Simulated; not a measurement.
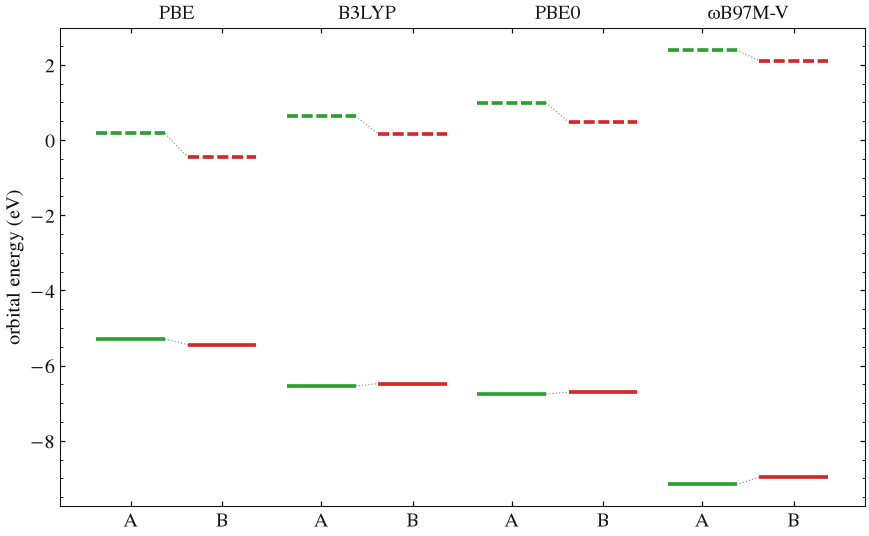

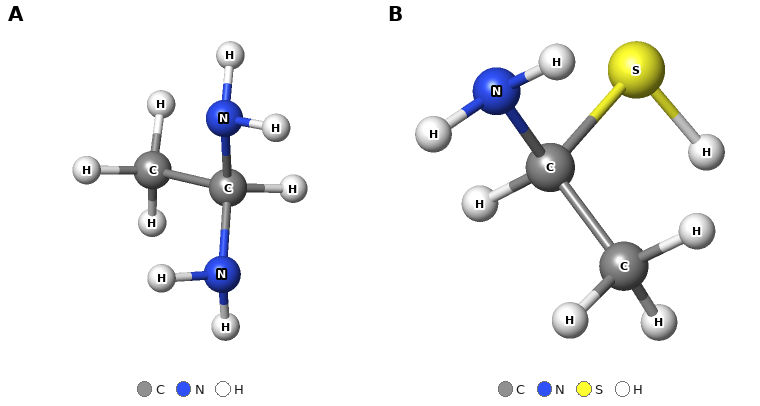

One change: A, C₂H₈N₂ (SMILES CC(N)N), becomes B, C₂H₇NS (SMILES C[C@@H](N)S). NH₂ on C is replaced by SH. HOMO (solid) and LUMO (dashed) computed in def2-TZVPP at PBE0-D4/def2-TZVP geometries, both minima by their frequencies, gas phase. Empty levels above zero depend strongly on the basis.

Q: What does the change do to HOMO and LUMO?

A: PBE: the HOMO falls by 0.15 eV, the LUMO falls by 0.64 eV, and the separation goes from 5.47 to 4.98 eV. B3LYP: the HOMO rises by 0.06 eV, the LUMO falls by 0.46 eV, and the separation goes from 7.17 to 6.64 eV. PBE0: the HOMO rises by 0.05 eV, the LUMO falls by 0.52 eV, and the separation goes from 7.74 to 7.17 eV. ωB97M-V: the HOMO rises by 0.20 eV, the LUMO falls by 0.29 eV, and the separation goes from 11.55 to 11.07 eV.

Q: Do the functionals agree on the effect?

A: Not on every direction; the HOMO shift lies between −0.15 and 0.20 eV and the LUMO shift between −0.64 and −0.29 eV, while the separations themselves differ by up to 6.1 eV between functionals.
